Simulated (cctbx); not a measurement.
# What bonding does to the structure factors of As

As, trigonal, space group R3̄m (No. 166), with a = 3.822 Å and c = 10.690 Å. Static structure factors of the conventional cell, from a PBE density from GPAW (a 450 eV cutoff and 6 × 6 × 6 k-points), are set against those of free spherical atoms at the same places. The cell and the atoms were relaxed with PBE first. The right panel gives the relative changes of the structure factors for X-rays and for electrons, without the weakest reflections.

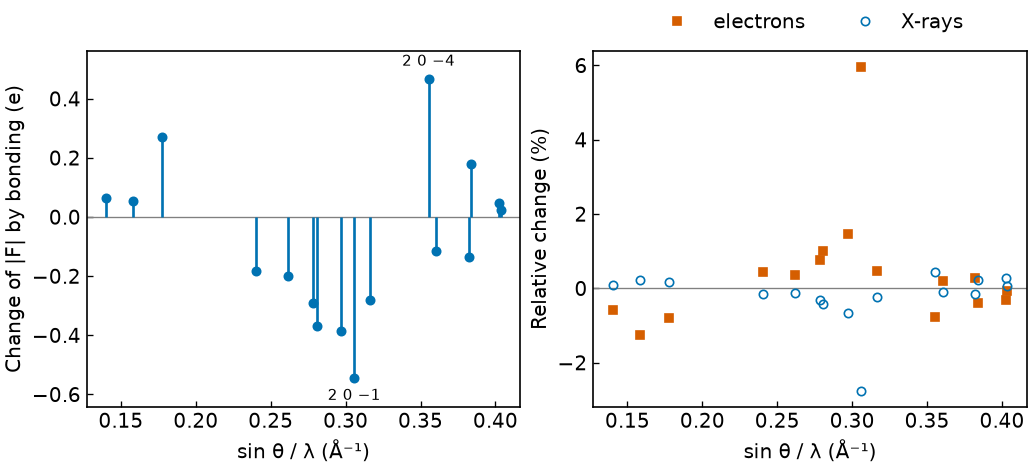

Among the reflections shown the largest change is on 2 0 −1: |F| goes from 19.86 to 19.32 e, a change of −2.7 %. Electrons feel the nuclei and the electrons together, and at low angles the two nearly cancel, so the same change of density weighs more: for electrons the structure factor of 2 0 −1 changes by 6.0 %, for X-rays by −2.7 %.

Values given without a source come from calculations.

Measured cost of this study's runs, whether or not they are used above (As), on shared hosts:

| program | run | level | atoms | k-mesh | cutoff | hardware | wall time |
| --- | --- | --- | --- | --- | --- | --- | --- |
| GPAW | SCF and density | PBE | 2 | 6×6×6 | 450 eV | 8 MPI ranks of Arm Neoverse V2 | 3.3 s |
| cctbx | structure factors | – | – | – | – | 1 thread of Arm Neoverse V2 | 0.25 s |

Each time is that of one step. Some steps read the files of earlier runs, which need not all be listed here.
